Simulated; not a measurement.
# BP: one candidate of a structure search

Aim: relax a trial structure of BP and see where it ends.

Computed with an electronic-structure code (DFT PBE, scalar-relativistic, plane waves, PAW, unless a step's input says otherwise).

### 1 Starting point

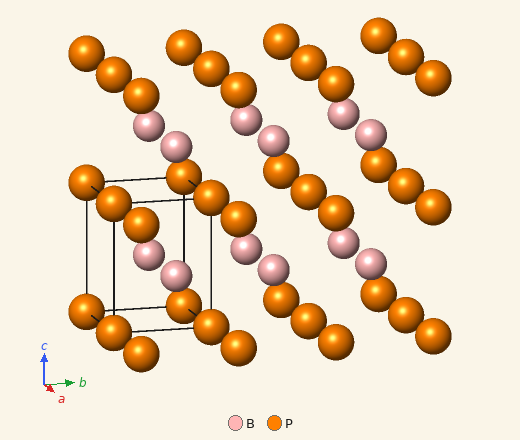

Start, viewed slightly off an axis; boron pink, phosphorus orange. 2×3×2 cells are drawn. Atoms on the faces are drawn again on the opposite ones.

As a file:

```xyz
2
Lattice="2.7597 0.0000 0.0000 0.0000 2.7597 0.0000 0.0000 0.0000 3.6089" Properties=species:S:1:pos:R:3 pbc="T T T"
B     1.3798    1.3798    1.8045
P     0.0000    0.0000    0.0000
```

Recipe of the guess: species swapped into a database cell of VRh (P4/mmm, No. 123), with B on the V sites and P on the Rh sites. Lengths come from tabulated atomic sizes and are only a guess.

### 2 A first look at the guess

Input file input.yaml:

```yaml
crystal:
  lattice:
    - [2.7596514, 0.0, 0.0]
    - [0.0, 2.7596514, 0.0]
    - [0.0, 0.0, 3.60892928]
  atoms:
    - { symbol: B, position: [0.5, 0.5, 0.5] }
    - { symbol: P, position: [0.0, 0.0, 0.0] }
basis:
  ecutwfc: 420
kpoints:
  mp_grid: { grid: [6, 6, 6] }
hamiltonian:
  xc: pbe
scf:
  occupations: { method: gaussian, width: 0.1 }
  lower_state_search: "off"
output:
  forces: true
  stress: true
  eigenvalues: true
```

Launch:

```
$ dft run input.yaml --threads 1 --pin off --max-ram 2048MiB --backend cpu --events-out ev --progress --plain --runs-dir out
```

The program printed (excerpt; [...] marks lines left out):

```text
Warning: RAYON_NUM_THREADS=1 ignored (pool sized by the plan → 1); use --threads N
[...]
Pseudopotentials: kind: paw
Pseudopotential: B, paw, valence charge 3, recommended cutoff 420 eV (normal), B.paw
Pseudopotential: P, paw, valence charge 5, recommended cutoff 420 eV (normal), P.paw
Functional definition: PBE
[...]
Crystal: 2 atoms, lattice volume = 27.484 Å³
Basis set: ecut = 420 eV, 545 PW (Γ), exchange–correlation on 40×40×50 points (8 copies of the dense FFT grid, shifted against one another)
Bands: 8, of which v1, the nominal top of the filled ones, is band 4 counted from 1 (3 counted from 0)
Symmetry: 16 space group operations
Space group: P4/mmm (ITA 123), of the structure as read, at distance tolerance 3.0e-5 Å
k-points: 40 of 216
[...]
SCF iter   1: F=—  HF=-907.951477 eV  |F-HF|=—  |Δ(HF+E_count)|=         —  Δρ=3.38e-3  dr2=3.67e-3  ethr=1.77e-3  ⟨swp⟩=6.8  Hψ=5919  notcnv=0  defer=8
[...]
SCF iter   6: F=-907.950770 eV  HF=-907.950770 eV  |F-HF|=1.23e-8  |Δ(HF+E_count)|=   8.44e-8  Δρ=7.19e-6  dr2=2.03e-8  ethr=1.25e-9  ⟨swp⟩=8.3  Hψ=2460  notcnv=0
[...]
SCF converged after 6 iterations
Free energy (F): -907.950770 eV
[...]
E sigma→0 (E₀):  -907.948570 eV
Entropy (-TS):   -0.004400 eV (-2.200 meV/atom)
Fermi energy:    7.836460 eV
[...]
--- Forces (eV/Å), atoms counted from 1 ---
  atom   1  B      0.00000000    -0.00000000     0.00000000
  atom   2  P     -0.00000000     0.00000000     0.00000000
[...]
--- Stress (GPa, compression-positive) ---
      -11.811247       0.000000       0.000000
        0.000000     -11.811247       0.000000
        0.000000       0.000000     -29.955959
  P = ⅓ Tr σ = -17.8595 GPa (-178.595 kbar)
--- Band table (eV; the first three rows and the last of 40) ---
  k-point 0: bands = ["-6.4294", "3.7293", "4.5515", "9.3633", "9.3633", "14.2783", "14.6274", "15.3828", "15.4137", "15.4137", "22.6276", "22.6276"]
[...]
```

It took 1.3 s on 1 thread of Intel Xeon Platinum 8259CL at 2.50GHz (Skylake/Cascade Lake), shared host; peak memory 0.33 GiB.

From the probe: pressure -17.9 GPa, largest force 0.00 eV/Å, gap on this mesh none (metal). A cheap, loose relaxation comes first.

### 3 A loose first relaxation

Edit input.yaml of step 2 so:

```diff
@@ -21 +21,6 @@
   eigenvalues: true
+relax:
+  adjacent_minimum: "off"
+  f_tol: 0.04
+  max_steps: 70
+  cell: { stress_tol: 0.4 }
```

Launch:

```
$ dft run input.yaml --threads 1 --pin off --max-ram 2048MiB --backend cpu --events-out ev --progress --plain --runs-dir out
```

The program printed:

```text
Warning: RAYON_NUM_THREADS=1 ignored (pool sized by the plan → 1); use --threads N
Engine: dft, x86_64-unknown-linux-gnu
[... 4 set-up lines as earlier in the session ...]
  parameter kappa = 0.804
  parameter beta = 0.06672455060314922
  exchange = pbe_x(kappa = kappa, mu = beta*pi^2/3)
  correlation = pbe_c(beta = beta)
Crystal: 2 atoms, lattice volume = 27.484 Å³
Basis set: ecut = 420 eV, 545 PW (Γ), exchange–correlation on 40×40×50 points (8 copies of the dense FFT grid, shifted against one another)
Bands: 8, of which v1, the nominal top of the filled ones, is band 4 counted from 1 (3 counted from 0)
[... 2 set-up lines as earlier in the session ...]
k-points: 40 of 216
Non-local potential: B, projectors of the file, l = 0: 2, l = 1: 2, l = 2: 1
Non-local potential: P, projectors of the file, l = 0: 2, l = 1: 2, l = 2: 2
PAW form: soft (Blöchl's): semilocal exchange-correlation on the pseudo side does not see the compensation charge
PAW one-centre angular grid: B, 110 points (default); XC on 64 Gauss nodes
PAW one-centre angular grid: P, 110 points (default); XC on 64 Gauss nodes
Initial density: superposition of atomic densities (neutral atoms: chi_scale 0, normalization atom), corrected by the library's trained network
Initial wavefunctions: pseudopotential atomic-orbital guess
Functional: x = pbe(κ = 0.804, μ = 0.2195149727645171), c = pbe(β = 0.06672455060314922)
SCF iter   1: F=—  HF=-907.951477 eV  |F-HF|=—  |Δ(HF+E_count)|=         —  Δρ=3.38e-3  dr2=3.67e-3  ethr=1.77e-3  ⟨swp⟩=6.8  Hψ=5919  notcnv=0  defer=8
automatic band count: the SCF goes on with 12 bands, as 8 were too few: the levels above may hold too much charge
preconditioner: auto → none  [metal: Δε(μ)=0.089 eV  Ē_g=13.628 eV  σ=0.100 eV  W_gap=0.46  n_scr=2 (ndim 8)  ℏωp=20.0 eV  f_vac=0.000  D(μ)=0.77/eV (n_scr^D=2)  sad-step TF]
SCF iter   2: F=—  HF=-907.951082 eV  |F-HF|=—  |Δ(HF+E_count)|=   3.94e-4  Δρ=2.07e-3  dr2=1.60e-3  ethr=4.59e-5  ⟨swp⟩=1.4  Hψ=825  notcnv=0  defer=9
SCF iter   3: F=—  HF=-907.950784 eV  |F-HF|=—  |Δ(HF+E_count)|=   2.99e-4  Δρ=3.55e-4  dr2=5.27e-5  ethr=2.00e-5  ⟨swp⟩=1.4  Hψ=385  notcnv=0  defer=9
SCF iter   4: F=—  HF=-907.950768 eV  |F-HF|=—  |Δ(HF+E_count)|=   1.52e-5  Δρ=1.18e-4  dr2=3.40e-6  ethr=6.59e-7  ⟨swp⟩=2.3  Hψ=516  notcnv=0  defer=9
SCF iter   5: F=—  HF=-907.950770 eV  |F-HF|=—  |Δ(HF+E_count)|=   1.52e-6  Δρ=2.70e-5  dr2=2.42e-7  ethr=4.24e-8  ⟨swp⟩=2.5  Hψ=523  notcnv=0  defer=9
SCF iter   6: F=-907.950770 eV  HF=-907.950770 eV  |F-HF|=1.23e-8  |Δ(HF+E_count)|=   8.44e-8  Δρ=7.19e-6  dr2=2.03e-8  ethr=1.25e-9  ⟨swp⟩=8.3  Hψ=2460  notcnv=0
SCF 1 converged in 6 iterations: F = -907.950770 eV  dr2 = 2.03e-8
relax step   1: F+E_penalty+E_count = -907.95076981 eV  Δ(F+E_penalty+E_count) = +0.000e0 eV  max|allowed force component| = 3.575e-31 eV/Å  Δτ_max = 0.0000 Å  P = -17.859 GPa  Ω = 27.484 Å³  (6 SCF iters, dr2 threshold 1.00e-7 eV, accepted)
Crystal: 2 atoms, lattice volume = 25.308 Å³
Basis set: ecut = 420 eV, 503 PW (Γ), exchange–correlation on 40×40×50 points (8 copies of the dense FFT grid, shifted against one another)
Bands: 12, of which v1, the nominal top of the filled ones, is band 4 counted from 1 (3 counted from 0)
Initial density: handed on by an earlier stage of this run
Initial wavefunctions: those handed on with the density
iter 1 solved again at ethr=1.41e-4 eV; its pass at ethr=3.10e-3 eV (dr2=1.13e-2 eV) is discarded
SCF iter   1: F=—  HF=-908.262306 eV  |F-HF|=—  |Δ(HF+E_count)|=         —  Δρ=4.93e-3  dr2=1.11e-2  ethr=1.41e-4  ⟨swp⟩=1.5  Hψ=3799  notcnv=0
preconditioner: auto → none  [metal: Δε(μ)=0.073 eV  Ē_g=14.278 eV  σ=0.100 eV  W_gap=0.38  n_scr=2 (ndim 8)  ℏωp=20.9 eV  f_vac=0.000  D(μ)=0.73/eV (n_scr^D=2)]
SCF iter   2: F=—  HF=-908.259748 eV  |F-HF|=—  |Δ(HF+E_count)|=   2.56e-3  Δρ=2.09e-3  dr2=1.98e-3  ethr=1.39e-4  ⟨swp⟩=1.0  Hψ=480  notcnv=0
SCF iter   3: F=—  HF=-908.259202 eV  |F-HF|=—  |Δ(HF+E_count)|=   5.46e-4  Δρ=1.46e-4  dr2=2.30e-6  ethr=2.48e-5  ⟨swp⟩=1.0  Hψ=480  notcnv=0
SCF iter   4: F=—  HF=-908.259209 eV  |F-HF|=—  |Δ(HF+E_count)|=   7.06e-6  Δρ=2.21e-5  dr2=7.95e-8  ethr=2.88e-8  ⟨swp⟩=2.4  Hψ=642  notcnv=0
iter 5 did not close the SCF: its close was put off for the readings that it lacked (scf_convergence_deferred on its scf_iter line)
SCF iter   5: F=-908.259209 eV  HF=-908.259209 eV  |F-HF|=7.22e-10  |Δ(HF+E_count)|=   2.74e-8  Δρ=3.42e-6  dr2=1.87e-9  ethr=9.94e-10  ⟨swp⟩=2.1  Hψ=627  notcnv=0
SCF iter   6: F=-908.259209 eV  HF=-908.259209 eV  |F-HF|=3.40e-11  |Δ(HF+E_count)|=   1.30e-9  Δρ=4.95e-7  dr2=1.86e-11  ethr=2.34e-11  ⟨swp⟩=2.6  Hψ=2075  notcnv=0
SCF 2 converged in 6 iterations: F = -908.259209 eV  dr2 = 1.86e-11
relax step   2: F+E_penalty+E_count = -908.25920926 eV  Δ(F+E_penalty+E_count) = -3.084e-1 eV  max|allowed force component| = 2.712e-30 eV/Å  Δτ_max = 0.0000 Å  P = -16.446 GPa  Ω = 25.308 Å³  energy of the carried Pulay correction = +8.832e-4 eV  (6 SCF iters, dr2 threshold 2.00e-7 eV, accepted)
Crystal: 2 atoms, lattice volume = 23.449 Å³
Basis set: ecut = 420 eV, 471 PW (Γ), exchange–correlation on 40×40×50 points (8 copies of the dense FFT grid, shifted against one another)
iter 1 solved again at ethr=8.78e-5 eV; its pass at ethr=3.10e-3 eV (dr2=7.02e-3 eV) is discarded
SCF iter   1: F=—  HF=-908.504934 eV  |F-HF|=—  |Δ(HF+E_count)|=         —  Δρ=4.78e-3  dr2=6.99e-3  ethr=8.78e-5  ⟨swp⟩=1.4  Hψ=3830  notcnv=0
preconditioner: auto → none  [insulator: Δε(μ)=0.123 eV  Ē_g=14.953 eV  σ=0.100 eV  W_gap=0.61  n_scr=2 (ndim 8)  ℏωp=21.7 eV  f_vac=0.000  D(μ)=0.90/eV (n_scr^D=6)  ε∞_Penn≈3.1]
SCF iter   2: F=—  HF=-908.503420 eV  |F-HF|=—  |Δ(HF+E_count)|=   1.51e-3  Δρ=2.07e-3  dr2=1.28e-3  ethr=8.74e-5  ⟨swp⟩=1.0  Hψ=480  notcnv=0
SCF iter   3: F=—  HF=-908.503094 eV  |F-HF|=—  |Δ(HF+E_count)|=   3.26e-4  Δρ=1.15e-4  dr2=1.44e-6  ethr=1.60e-5  ⟨swp⟩=1.0  Hψ=480  notcnv=0
SCF iter   4: F=—  HF=-908.503100 eV  |F-HF|=—  |Δ(HF+E_count)|=   5.70e-6  Δρ=2.51e-5  dr2=2.09e-7  ethr=1.80e-8  ⟨swp⟩=2.2  Hψ=616  notcnv=0
iter 5 did not close the SCF: its close was put off for the readings that it lacked (scf_convergence_deferred on its scf_iter line)
SCF iter   5: F=-908.503100 eV  HF=-908.503100 eV  |F-HF|=1.09e-10  |Δ(HF+E_count)|=   5.22e-8  Δρ=3.40e-6  dr2=1.86e-9  ethr=2.61e-9  ⟨swp⟩=1.6  Hψ=551  notcnv=0
SCF iter   6: F=-908.503100 eV  HF=-908.503100 eV  |F-HF|=2.48e-11  |Δ(HF+E_count)|=  6.19e-10  Δρ=5.01e-7  dr2=2.21e-11  ethr=2.32e-11  ⟨swp⟩=2.2  Hψ=1962  notcnv=0
SCF 3 converged in 6 iterations: F = -908.503100 eV  dr2 = 2.21e-11
relax step   3: F+E_penalty+E_count = -908.50309963 eV  Δ(F+E_penalty+E_count) = -2.439e-1 eV  max|allowed force component| = 1.009e-29 eV/Å  Δτ_max = 0.0000 Å  P = -13.278 GPa  Ω = 23.449 Å³  energy of the carried Pulay correction = +1.696e-3 eV  (6 SCF iters, dr2 threshold 2.00e-7 eV, accepted)
[... 12 lines left out ...]
relax step   4: F+E_penalty+E_count = -908.67983148 eV  Δ(F+E_penalty+E_count) = -1.767e-1 eV  max|allowed force component| = 6.163e-32 eV/Å  Δτ_max = 0.0000 Å  P = -6.569 GPa  Ω = 21.536 Å³  energy of the carried Pulay correction = +2.600e-3 eV  (6 SCF iters, dr2 threshold 2.00e-7 eV, accepted)
[... 12 lines left out ...]
relax step   5: F+E_penalty+E_count = -908.75801826 eV  Δ(F+E_penalty+E_count) = -7.819e-2 eV  max|allowed force component| = 1.479e-31 eV/Å  Δτ_max = 0.0000 Å  P = -0.780 GPa  Ω = 20.177 Å³  energy of the carried Pulay correction = +3.282e-3 eV  (6 SCF iters, dr2 threshold 2.00e-7 eV, accepted)
[... 13 lines left out ...]
relax step   6: F+E_penalty+E_count = -908.75830948 eV  Δ(F+E_penalty+E_count) = -2.912e-4 eV  max|allowed force component| = 3.205e-31 eV/Å  Δτ_max = 0.0000 Å  P = -0.162 GPa  Ω = 20.082 Å³  energy of the carried Pulay correction = +3.331e-3 eV  (6 SCF iters, dr2 threshold 2.00e-7 eV, accepted)
[... 13 lines left out ...]
relax step   7: F+E_penalty+E_count = -908.75693231 eV  Δ(F+E_penalty+E_count) = +1.377e-3 eV  max|allowed force component| = 2.465e-31 eV/Å  Δτ_max = 0.0000 Å  P = -0.228 GPa  Ω = 20.082 Å³  stress off target by 4.23e-1 GPa  SCF on the basis re-selected at this cell (its energy is not comparable with the rows above)  (6 SCF iters)
[... 16 lines left out ...]
relax step   8: F+E_penalty+E_count = -908.75700272 eV  Δ(F+E_penalty+E_count) = -7.041e-5 eV  max|allowed force component| = 2.465e-31 eV/Å  Δτ_max = 0.0000 Å  P = -0.061 GPa  Ω = 20.058 Å³  energy of the carried Pulay correction = +1.519e-5 eV  (7 SCF iters, dr2 threshold 2.00e-7 eV, accepted)
iter 1 solved again at ethr=1.27e-7 eV; its pass at ethr=3.10e-3 eV (dr2=1.01e-5 eV) is discarded
SCF iter   1: F=—  HF=-908.756983 eV  |F-HF|=—  |Δ(HF+E_count)|=         —  Δρ=5.40e-6  dr2=5.72e-10  ethr=1.27e-7  ⟨swp⟩=2.9  Hψ=4338  notcnv=0
eigensolver tolerance schedule: the retry pair's looser diagonalisation over-reported the residual by 17716.99 of it (diagonalisation noise at 2.63 of the residual, at the tolerance the schedule requests for it); recorded, not acted on — ethr = c·dr2/N_el stays at c = 1.0e-1
preconditioner: auto → none  [metal: Δε(μ)=0.066 eV  Ē_g=16.500 eV  σ=0.100 eV  W_gap=0.33  n_scr=2 (ndim 8)  ℏωp=23.5 eV  f_vac=0.000  D(μ)=0.79/eV (n_scr^D=6)]
SCF iter   2: F=—  HF=-908.756972 eV  |F-HF|=—  |Δ(HF+E_count)|=   1.07e-5  Δρ=2.63e-6  dr2=1.35e-10  ethr=7.15e-12  ⟨swp⟩=2.6  Hψ=699  notcnv=0
iter 3 did not close the SCF: its close was put off for the readings that it lacked (scf_convergence_deferred on its scf_iter line)
SCF iter   3: F=-908.756972 eV  HF=-908.756972 eV  |F-HF|=2.55e-11  |Δ(HF+E_count)|=   1.06e-9  Δρ=4.83e-7  dr2=1.09e-11  ethr=1.68e-12  ⟨swp⟩=2.2  Hψ=633  notcnv=0
iter 4 did not close the SCF: its close was put off for the readings that it lacked (scf_convergence_deferred on its scf_iter line)
SCF iter   4: F=-908.756972 eV  HF=-908.756972 eV  |F-HF|=1.14e-12  |Δ(HF+E_count)|=  2.91e-11  Δρ=1.05e-7  dr2=1.95e-12  ethr=1.00e-12  ⟨swp⟩=1.0  Hψ=480  notcnv=0
iter 5 did not close the SCF: its close was put off for the readings that it lacked (scf_convergence_deferred on its scf_iter line)
SCF iter   5: F=-908.756972 eV  HF=-908.756972 eV  |F-HF|=4.55e-13  |Δ(HF+E_count)|=  5.68e-13  Δρ=1.88e-8  dr2=4.11e-14  ethr=1.00e-12  ⟨swp⟩=1.0  Hψ=481  notcnv=0
iter 6 did not close the SCF: its close was put off for the readings that it lacked (scf_convergence_deferred on its scf_iter line)
SCF iter   6: F=-908.756972 eV  HF=-908.756972 eV  |F-HF|=2.27e-13  |Δ(HF+E_count)|=  6.82e-13  Δρ=5.09e-9  dr2=2.33e-15  ethr=1.00e-12  ⟨swp⟩=1.0  Hψ=480  notcnv=0
SCF iter   7: F=-908.756972 eV  HF=-908.756972 eV  |F-HF|=1.14e-13  |Δ(HF+E_count)|=    0.00e0  Δρ=1.09e-10  dr2=7.47e-19  ethr=1.00e-12  ⟨swp⟩=1.5  Hψ=1365  notcnv=0
SCF 9 converged in 7 iterations: F = -908.756972 eV  dr2 = 7.47e-19
relax step   9: F+E_penalty+E_count = -908.75697242 eV  Δ(F+E_penalty+E_count) = +3.030e-5 eV  max|allowed force component| = 9.861e-32 eV/Å  Δτ_max = 0.0000 Å  P = -0.063 GPa  Ω = 20.058 Å³  stress off target by 1.55e-1 GPa  SCF on the basis re-selected at this cell (its energy is not comparable with the rows above)  (7 SCF iters)
basis re-selected at this cell: Δ(F+E_penalty+E_count) = +3.030e-5 eV, ΔP = -0.002 GPa vs the last step (what re-selecting the basis moved, of the pressure what is left beyond the Pulay correction that the steps carried, after the strain that the cell walked since its last selection, with what the two solves' SCF thresholds leave and, on support functions, any second-order correction that the steps lacked; it is no measure of the basis error at this ecutwfc). This SCF's stress stands 1.55e-1 GPa from its target on what of the cell is left free (relax.cell.stress_tol is 4.00e-1 GPa) and its largest allowed force component is 9.86e-32 eV/Å (relax.f_tol is 4.00e-2 eV/Å): within both
SCF converged after 7 iterations
Free energy (F): -908.756972 eV
Harris-Foulkes:  -908.756972 eV  (|F-HF|=1.14e-13)
Internal energy: -908.753011 eV  (E = F + TS)
E sigma→0 (E₀):  -908.754992 eV
Entropy (-TS):   -0.003961 eV (-1.981 meV/atom)
Fermi energy:    12.486884 eV
--- Per-component energies (eV) ---
  E_band       = 45.084748
  E_kinetic    = 115.012967
  E_local      = -12.277115  (includes V_loc(G=0)·N_el)
  E_nonlocal   = 46.209732
  E_hartree    = 2.382179
  E_xc         = -93.385235
  E_vxc        = -98.841480  (∫ρ·V_xc dr)
  E_paw        = -647.436657  (= ΣΔE_a)
  E_vpaw       = -9.783715  (= ΣTr[D̂ρ^β])
  E_aug_tail   = 0.000002  (compensation charges beyond the density's cutoff)
  E_ewald      = -319.258884
  E_smearing   = -0.003961  (= −TS)
  E_closure    = 0.000000  (closes the sum)
  Σ components = -908.756972   (vs F -908.756972, Δ=0.00e0)
--- Forces (eV/Å), atoms counted from 1 ---
  atom   1  B      0.00000000     0.00000000     0.00000000
  atom   2  P      0.00000000     0.00000000     0.00000000
  max |Σ_I F_I| component: 1.97e-31 eV/Å
--- Stress (GPa, compression-positive) ---
       -0.016692       0.000000       0.000000
        0.000000      -0.016692       0.000000
        0.000000       0.000000      -0.154983
  P = ⅓ Tr σ = -0.0628 GPa (-0.628 kbar)
--- Band table (eV; the first three rows and the last of 40) ---
  k-point 0: bands = ["-4.9393", "9.2861", "12.1682", "12.1682", "13.0678", "17.1716", "17.3806", "22.8030", "23.1305", "23.1305", "29.1341", "29.1341"]
  k-point 1: bands = ["-4.5066", "6.2340", "12.5873", "12.5873", "15.6738", "17.5747", "18.8331", "21.4682", "21.4682", "22.1374", "30.1491", "30.1491"]
  k-point 2: bands = ["-3.2579", "2.5630", "13.8282", "13.8282", "17.2208", "18.5579", "18.5579", "18.6462", "20.5860", "23.9033", "26.6391", "31.5658"]
  k-point 39: bands = ["6.6834", "8.1437", "8.1437", "9.0563", "9.0563", "9.2467", "9.4071", "10.7007", "31.2817", "32.7607", "32.7607", "35.2586"]
--- Relaxed structure (7 steps of the walk, 7 accepted, 2 SCFs on fresh bases) ---
  F+E_penalty+E_count = -908.75697242 eV   max|allowed force component| = 9.861e-32 eV/Å   (the final SCF, on the basis selected at the relaxed cell)
  cell:  # Å, volume = 20.0583 Å³
    - [2.6323352502179223, 2.2014514720954065e-34, 0.0]
    - [-4.843193238609895e-34, 2.6323352502179227, 0.0]
    - [0.0, 0.0, 2.894752224615578]
  atoms:
    - { symbol: B, position: [0.5, 0.49999999999999994, 0.49999999999999994] }
    - { symbol: P, position: [-2.9953334957387464e-35, -4.9070309827801976e-36, 0.0] }
```

It took 12 s on 1 thread of Intel Xeon Platinum 8259CL at 2.50GHz (Skylake/Cascade Lake), shared host; peak memory 0.36 GiB.

Relaxation path:

```csv
step,energy from step 1 (eV/cell),largest force component (eV/Å),pressure (GPa),volume (Å³)
1,0.0000,0.0000,-17.86,27.48
2,-0.3084,0.0000,-16.45,25.31
3,-0.5523,0.0000,-13.28,23.45
4,-0.7291,0.0000,-6.57,21.54
5,-0.8072,0.0000,-0.78,20.18
6,-0.8075,0.0000,-0.16,20.08
7,-0.8062,0.0000,-0.23,20.08
8,-0.8062,0.0000,-0.06,20.06
9,-0.8062,0.0000,-0.06,20.06
```

Step 1 is the start. Steps 7, 9 each repeat the geometry before them on a plane-wave basis chosen anew, so the energy can jump there without any move.

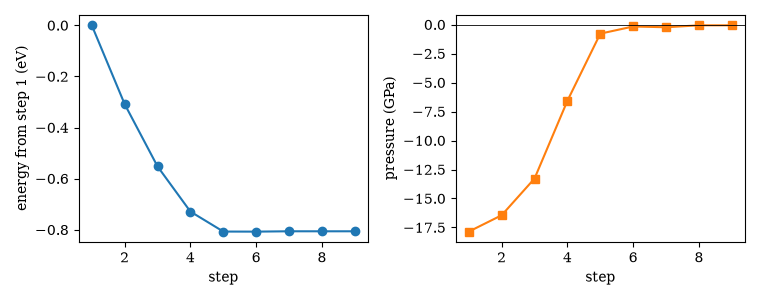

Energy and pressure along the relaxation.

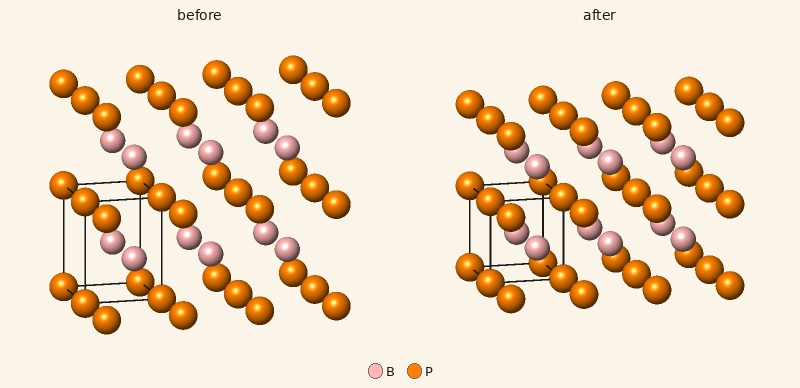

The structure before (left) and after (right) the relaxation, drawn at the same scale.

|  | before | after | change |
| --- | --- | --- | --- |
| a (Å) | 2.760 | 2.632 | -4.6 % |
| b (Å) | 2.760 | 2.632 | -4.6 % |
| c (Å) | 3.609 | 2.895 | -19.8 % |
| volume (Å³/atom) | 13.74 | 10.03 | -27.0 % |
| shortest distance (Å) | 2.658 | 2.358 | -11.3 % |
| space group (0.01 Å) | P4/mmm | P4/mmm | same |

The run keeps the 16 symmetry operations of the start, so it could not have lowered the symmetry.

(Continued in part 2 of 2.)
